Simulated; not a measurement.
**Single-point calculation, with input and output: K$_{7}$AlTa$_{8}$O$_{23}$ (part 1 of 2)**

The run: single-point calculation of K$_{7}$AlTa$_{8}$O$_{23}$ (defect cell, 39 atoms in the cell). Method and program: DFT, HSE06, PAW, plane waves (unnamed code).

Figures and captions count atoms from 1; the log counts them from 0 in places.

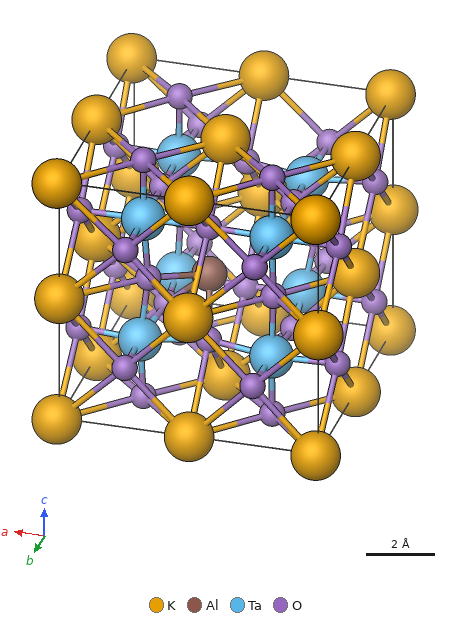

Fig. 1: The structure as given in the input (ball-and-stick view of the cell of the calculation, seen at an oblique angle).

### Summary

```json
{"quantity": "outcome", "value": "converged"}
{"quantity": "electrons treated", "value": "308"}
{"quantity": "free energy", "value": "−103857.6378 eV"}
{"quantity": "Fermi energy", "value": "11.472 eV"}
{"quantity": "largest force (length of the vector)", "value": "0.534 eV/Å"}
{"quantity": "hardware", "value": "8 threads of Arm Neoverse-V1, 14 GiB of memory available, shared host"}
{"quantity": "wall time", "value": "1.7 min (CPU time 13 min)"}
{"quantity": "peak memory", "value": "2.1 GiB"}
```

### Remarks

Warnings of the run: the gap may close elsewhere in the zone. Spin–orbit coupling is left out, which matters for Ta. The k-point mesh is coarse for a cell of this size, so the results may not be converged.

### Input
```yaml
crystal:
  lattice:
    - [7.970878, 0.000000, 0.000000]
    - [0.000000, 7.970878, 0.000000]
    - [0.000000, 0.000000, 7.970878]
  atoms:
    - { symbol: K, position: [0.007062, 0.007352, 0.997605] }
    - { symbol: K, position: [0.999164, 0.999348, 0.505873] }
    - { symbol: K, position: [0.000145, 0.498280, 0.998367] }
    - { symbol: K, position: [0.001891, 0.501746, 0.503379] }
    - { symbol: K, position: [0.498077, 0.000317, 0.998399] }
    - { symbol: K, position: [0.501578, 0.002118, 0.503307] }
    - { symbol: K, position: [0.501464, 0.501729, 0.994221] }
    - { symbol: Al, position: [0.549901, 0.550194, 0.442004] }
    - { symbol: Ta, position: [0.267358, 0.267593, 0.264376] }
    - { symbol: Ta, position: [0.257192, 0.257352, 0.737207] }
    - { symbol: Ta, position: [0.248634, 0.761528, 0.251224] }
    - { symbol: Ta, position: [0.249794, 0.755054, 0.751846] }
    - { symbol: Ta, position: [0.761281, 0.248837, 0.251157] }
    - { symbol: Ta, position: [0.754888, 0.250015, 0.751754] }
    - { symbol: Ta, position: [0.757290, 0.757459, 0.243576] }
    - { symbol: Ta, position: [0.747563, 0.747782, 0.751228] }
    - { symbol: O, position: [0.228121, 0.228347, 0.501124] }
    - { symbol: O, position: [0.248470, 0.752619, 0.003663] }
    - { symbol: O, position: [0.245063, 0.748651, 0.501290] }
    - { symbol: O, position: [0.752415, 0.248667, 0.003651] }
    - { symbol: O, position: [0.748478, 0.245146, 0.501301] }
    - { symbol: O, position: [0.747725, 0.747873, 0.999701] }
    - { symbol: O, position: [0.733105, 0.733289, 0.495456] }
    - { symbol: O, position: [0.998666, 0.253607, 0.250275] }
    - { symbol: O, position: [0.997741, 0.245596, 0.754788] }
    - { symbol: O, position: [0.997829, 0.747871, 0.251001] }
    - { symbol: O, position: [0.993150, 0.746513, 0.748030] }
    - { symbol: O, position: [0.499028, 0.241591, 0.233046] }
    - { symbol: O, position: [0.494946, 0.241006, 0.763747] }
    - { symbol: O, position: [0.499982, 0.729719, 0.266472] }
    - { symbol: O, position: [0.495087, 0.748199, 0.753716] }
    - { symbol: O, position: [0.253452, 0.998877, 0.250303] }
    - { symbol: O, position: [0.245410, 0.997964, 0.754789] }
    - { symbol: O, position: [0.241446, 0.499177, 0.232893] }
    - { symbol: O, position: [0.240764, 0.495168, 0.763719] }
    - { symbol: O, position: [0.747700, 0.997978, 0.250937] }
    - { symbol: O, position: [0.746271, 0.993344, 0.748056] }
    - { symbol: O, position: [0.729572, 0.500148, 0.266535] }
    - { symbol: O, position: [0.748077, 0.495290, 0.753666] }
  symmetry: { detect: false }
kpoints:
  mp_grid: { grid: [1, 1, 1], shift: [0.25, 0.25, 0.25] }
hamiltonian:
  xc: hse06
scf:
  occupations: { method: fermi_dirac, width: 0.01 }
output:
  forces: true
  eigenvalues: true
  populations: true
  eigenstates: { kpoints: [[0.25, 0.25, 0.25]], e_range: [-6.0, 6.0], localisation: true }
  write_density: true
  write_potential: true
  elf: true
  volumetric_format: npy
```

Launched with:
```bash
dft run in.yaml --threads 8 --pin off --max-ram 13300MiB --runs-dir r --events-out ev --progress --plain
```

### Output
```
Pseudopotentials: kind: paw
Functional definition: HSE06
  parameter a = 0.25
  parameter omega = 0.11/bohr
  exchange = pbe_x - a*pbe_x_sr(omega) + a*exact_x_sr(omega)
  correlation = pbe_c
Crystal: 39 atoms, lattice volume = 506.429 Å³
Basis set: ecut = 420 eV, 9843 PW (Γ), exchange–correlation on 108×108×108 points (8 copies of the dense FFT grid, shifted against one another)
Bands: 193, of which v1, the nominal top of the filled ones, is band 154 counted from 1 (153 counted from 0)
Symmetry: 1 space group operations
k-points: 1
Non-local potential: K, projectors of the file, l = 0: 3, l = 1: 2, l = 2: 2
Non-local potential: Al, projectors of the file, l = 0: 2, l = 1: 2, l = 2: 1
Non-local potential: Ta, projectors of the file, l = 0: 3, l = 1: 2, l = 2: 2, l = 3: 1
Non-local potential: O, projectors of the file, l = 0: 2, l = 1: 2, l = 2: 1
PAW form: soft (Blöchl's): semilocal exchange-correlation on the pseudo side does not see the compensation charge
PAW frozen core: K, regenerated for the run's functional, and the local potential with it (the file was generated under x = pbe(κ = 0.804, μ = 0.2195149727645171), c = pbe(β = 0.06672455060314922))
PAW frozen core: Al, regenerated for the run's functional, and the local potential with it (the file was generated under x = pbe(κ = 0.804, μ = 0.2195149727645171), c = pbe(β = 0.06672455060314922))
PAW frozen core: Ta, regenerated for the run's functional, and the local potential with it (the file was generated under x = pbe(κ = 0.804, μ = 0.2195149727645171), c = pbe(β = 0.06672455060314922))
PAW frozen core: O, regenerated for the run's functional, and the local potential with it (the file was generated under x = pbe(κ = 0.804, μ = 0.2195149727645171), c = pbe(β = 0.06672455060314922))
PAW one-centre angular grid: K, 110 points (default); XC on 64 Gauss nodes
PAW one-centre angular grid: Al, 110 points (default); XC on 64 Gauss nodes
PAW one-centre angular grid: Ta, 590 points (default); XC on 64 Gauss nodes
PAW one-centre angular grid: O, 110 points (default); XC on 96 Gauss nodes
Initial density: superposition of atomic densities (neutral atoms: chi_scale 0, normalization atom), corrected by the library's trained network
Initial wavefunctions: pseudopotential atomic-orbital guess
Functional: x = pbe(κ = 0.804, μ = 0.2195149727645171), c = pbe(β = 0.06672455060314922), warm-up for x = pbe(κ = 0.804, μ = 0.2195149727645171) + 0.25 (exact − pbe) at short range (hse, ω = 0.20786987370883472 Å⁻¹), c = pbe(β = 0.06672455060314922); HSE06 as pw.x's `hse` composes it (authors' and Libxc's form: `xc: wpbeh`)
SCF iter   1: F=—  HF=-103851.079100 eV  |F-HF|=—  |Δ(HF+E_count)|=         —  Δρ=8.63e-3  dr2=1.43e0  ethr=1.77e-3  ⟨swp⟩=17.0  Hψ=892  notcnv=0
preconditioner: auto → none  [insulator: Δε(μ)=0.812 eV  Ē_g=12.897 eV  σ=0.010 eV  W_gap=1.00  n_scr=146 (ndim 8)  ℏωp=25.0 eV  f_vac=0.012  D(μ)=0.00/eV (n_scr^D=0)]
SCF iter   2: F=—  HF=-103851.812227 eV  |F-HF|=—  |Δ(HF+E_count)|=   7.33e-1  Δρ=2.75e-2  dr2=2.04e1  ethr=4.64e-4  ⟨swp⟩=8.0  Hψ=579  notcnv=0  recentre
SCF iter   3: F=—  HF=-103850.942798 eV  |F-HF|=—  |Δ(HF+E_count)|=   8.69e-1  Δρ=6.46e-3  dr2=8.80e-1  ethr=4.64e-4  ⟨swp⟩=7.0  Hψ=565  notcnv=0
SCF iter   4: F=—  HF=-103850.816267 eV  |F-HF|=—  |Δ(HF+E_count)|=   1.27e-1  Δρ=4.25e-3  dr2=3.16e-1  ethr=2.86e-4  ⟨swp⟩=6.0  Hψ=417  notcnv=0  defer=1
SCF iter   5: F=—  HF=-103850.761782 eV  |F-HF|=—  |Δ(HF+E_count)|=   5.45e-2  Δρ=2.06e-3  dr2=3.30e-2  ethr=1.03e-4  ⟨swp⟩=7.0  Hψ=456  notcnv=0
SCF iter   6: F=—  HF=-103850.761182 eV  |F-HF|=—  |Δ(HF+E_count)|=   6.00e-4  Δρ=1.39e-3  dr2=3.38e-2  ethr=1.07e-5  ⟨swp⟩=8.0  Hψ=530  notcnv=0
SCF iter   7: F=—  HF=-103850.757930 eV  |F-HF|=—  |Δ(HF+E_count)|=   3.25e-3  Δρ=7.02e-4  dr2=9.60e-3  ethr=1.07e-5  ⟨swp⟩=5.0  Hψ=419  notcnv=0
iter 8 solved again at ethr=1.92e-7 eV; its pass at ethr=3.12e-6 eV (dr2=5.91e-4 eV) is discarded
SCF iter   8: F=—  HF=-103850.756715 eV  |F-HF|=—  |Δ(HF+E_count)|=   1.22e-3  Δρ=2.14e-4  dr2=5.85e-4  ethr=1.92e-7  ⟨swp⟩=3.0  Hψ=770  notcnv=0
SCF iter   9: F=—  HF=-103850.756596 eV  |F-HF|=—  |Δ(HF+E_count)|=   1.19e-4  Δρ=1.05e-4  dr2=9.37e-5  ethr=1.90e-7  ⟨swp⟩=3.0  Hψ=348  notcnv=0
SCF iter  10: F=—  HF=-103850.756583 eV  |F-HF|=—  |Δ(HF+E_count)|=   1.32e-5  Δρ=6.20e-5  dr2=2.20e-5  ethr=3.04e-8  ⟨swp⟩=4.0  Hψ=399  notcnv=0
SCF iter  11: F=-103850.756578 eV  HF=-103850.756582 eV  |F-HF|=3.93e-6  |Δ(HF+E_count)|=   1.28e-6  Δρ=3.02e-5  dr2=5.67e-6  ethr=7.13e-9  ⟨swp⟩=3.0  Hψ=371  notcnv=0
SCF 1 stopped early in 11 iterations: F = -103850.756578 eV  dr2 = 5.67e-6
  greatest PAW one-centre occupation: 0.998 electrons in one spin orbital (limit 2), on the Ta atom at site 8 (counted from 0), in its partial waves of l = 0
Initial density: handed on by an earlier stage of this run
Initial wavefunctions: those handed on with the density
Functional: x = pbe(κ = 0.804, μ = 0.2195149727645171) + 0.25 (exact − pbe) at short range (hse, ω = 0.20786987370883472 Å⁻¹), c = pbe(β = 0.06672455060314922); HSE06 as pw.x's `hse` composes it (authors' and Libxc's form: `xc: wpbeh`)
Exchange kernel: α = 0.2500, screened, ω = 0.2079 Å⁻¹, Wigner–Seitz truncation, v(0) = 776.2498 eV·Å³, q-mesh 1×1×1, nearest image of the exchange supercell L = 7.97 Å, pair-density grid 40×40×40, without the augmentation charges, whose exchange is taken in its separable form (sized by the pseudopotential files, 54×54×54 at the most)
Frozen-core exchange: fock
SCF iter   1: F=—  HF=-103857.940118 eV  |F-HF|=—  |Δ(HF+E_count)|=         —  Δρ=1.29e-2  dr2=1.47e0  ethr=1.84e-8  ⟨swp⟩=13.0  Hψ=1297  notcnv=0
preconditioner: auto → none  [insulator: Δε(μ)=1.033 eV  Ē_g=15.209 eV  σ=0.010 eV  W_gap=1.00  n_scr=146 (ndim 8)  ℏωp=25.0 eV  f_vac=0.010  D(μ)=0.00/eV (n_scr^D=0)]
SCF iter   2: F=—  HF=-103857.671401 eV  |F-HF|=—  |Δ(HF+E_count)|=   2.69e-1  Δρ=1.14e-2  dr2=8.49e-1  ethr=1.84e-8  ⟨swp⟩=7.0  Hψ=1082  notcnv=0
SCF iter   3: F=—  HF=-103857.522536 eV  |F-HF|=—  |Δ(HF+E_count)|=   1.49e-1  Δρ=3.27e-3  dr2=9.57e-2  ethr=1.84e-8  ⟨swp⟩=6.0  Hψ=997  notcnv=0
SCF iter   4: F=—  HF=-103857.651049 eV  |F-HF|=—  |Δ(HF+E_count)|=   1.29e-1  Δρ=2.90e-3  dr2=5.71e-2  ethr=1.84e-8  ⟨swp⟩=6.0  Hψ=903  notcnv=0
SCF iter   5: F=—  HF=-103857.636703 eV  |F-HF|=—  |Δ(HF+E_count)|=   1.43e-2  Δρ=8.77e-4  dr2=3.22e-3  ethr=1.84e-8  ⟨swp⟩=6.0  Hψ=829  notcnv=0
SCF iter   6: F=—  HF=-103857.639686 eV  |F-HF|=—  |Δ(HF+E_count)|=   2.98e-3  Δρ=5.63e-4  dr2=3.06e-3  ethr=1.84e-8  ⟨swp⟩=5.0  Hψ=750  notcnv=0
SCF iter   7: F=—  HF=-103857.639300 eV  |F-HF|=—  |Δ(HF+E_count)|=   3.86e-4  Δρ=3.04e-4  dr2=1.34e-3  ethr=1.84e-8  ⟨swp⟩=5.0  Hψ=697  notcnv=0
SCF iter   8: F=—  HF=-103857.639073 eV  |F-HF|=—  |Δ(HF+E_count)|=   2.27e-4  Δρ=9.81e-5  dr2=1.13e-4  ethr=1.84e-8  ⟨swp⟩=4.0  Hψ=488  notcnv=0
SCF iter   9: F=-103857.638990 eV  HF=-103857.639052 eV  |F-HF|=6.18e-5  |Δ(HF+E_count)|=   2.15e-5  Δρ=3.26e-5  dr2=2.32e-5  ethr=1.84e-8  ⟨swp⟩=3.0  Hψ=403  notcnv=0
SCF 2 stopped early in 9 iterations: F = -103857.638990 eV  dr2 = 2.32e-5
  Residual-converged pass: ⟨swp⟩=4.0  Hψ=557  notcnv=0  max |occ|·‖R‖ = 5.4e-6 eV (tolerance 6.7e-6 eV)  dr2=2.31e-5  dr2_onsite=2.31e-7  max |Δocc| = 0.0e0
  greatest PAW one-centre occupation: 0.997 electrons in one spin orbital (limit 2), on the Ta atom at site 8 (counted from 0), in its partial waves of l = 0
hybrid outer 1: dexx = +1.500e-1 eV, tail = 1.30e-4 eV
SCF iter   1: F=—  HF=-103857.637811 eV  |F-HF|=—  |Δ(HF+E_count)|=         —  Δρ=7.13e-5  dr2=3.89e-5  ethr=2.12e-7  ⟨swp⟩=8.0  Hψ=523  notcnv=0
preconditioner: auto → none  [insulator: Δε(μ)=0.851 eV  Ē_g=14.995 eV  σ=0.010 eV  W_gap=1.00  n_scr=146 (ndim 8)  ℏωp=25.0 eV  f_vac=0.011  D(μ)=0.00/eV (n_scr^D=0)]
SCF iter   2: F=—  HF=-103857.637804 eV  |F-HF|=—  |Δ(HF+E_count)|=   7.48e-6  Δρ=2.19e-5  dr2=5.07e-6  ethr=1.12e-8  ⟨swp⟩=3.0  Hψ=374  notcnv=0
SCF iter   3: F=—  HF=-103857.637809 eV  |F-HF|=—  |Δ(HF+E_count)|=   5.64e-6  Δρ=2.17e-5  dr2=4.42e-6  ethr=1.12e-9  ⟨swp⟩=6.0  Hψ=458  notcnv=0
SCF iter   4: F=—  HF=-103857.637810 eV  |F-HF|=—  |Δ(HF+E_count)|=   1.75e-7  Δρ=1.13e-5  dr2=9.60e-7  ethr=1.12e-9  ⟨swp⟩=6.0  Hψ=377  notcnv=0
SCF iter   5: F=—  HF=-103857.637809 eV  |F-HF|=—  |Δ(HF+E_count)|=   1.04e-7  Δρ=4.33e-6  dr2=1.48e-7  ethr=2.95e-10  ⟨swp⟩=6.0  Hψ=410  notcnv=0  defer=1
SCF iter   6: F=—  HF=-103857.637809 eV  |F-HF|=—  |Δ(HF+E_count)|=   4.50e-9  Δρ=2.09e-6  dr2=3.28e-8  ethr=4.17e-11  ⟨swp⟩=7.0  Hψ=476  notcnv=0
SCF iter   7: F=-103857.637809 eV  HF=-103857.637809 eV  |F-HF|=9.23e-9  |Δ(HF+E_count)|=   3.97e-9  Δρ=1.03e-6  dr2=1.17e-8  ethr=9.77e-12  ⟨swp⟩=7.0  Hψ=436  notcnv=0  defer=1
SCF 3 converged in 7 iterations: F = -103857.637809 eV  dr2 = 1.17e-8
  Residual-converged pass: ⟨swp⟩=3.0  Hψ=390  notcnv=0  max |occ|·‖R‖ = 1.7e-6 eV (tolerance 2.0e-6 eV)  dr2=1.18e-8  dr2_onsite=2.23e-10  max |Δocc| = 0.0e0
```
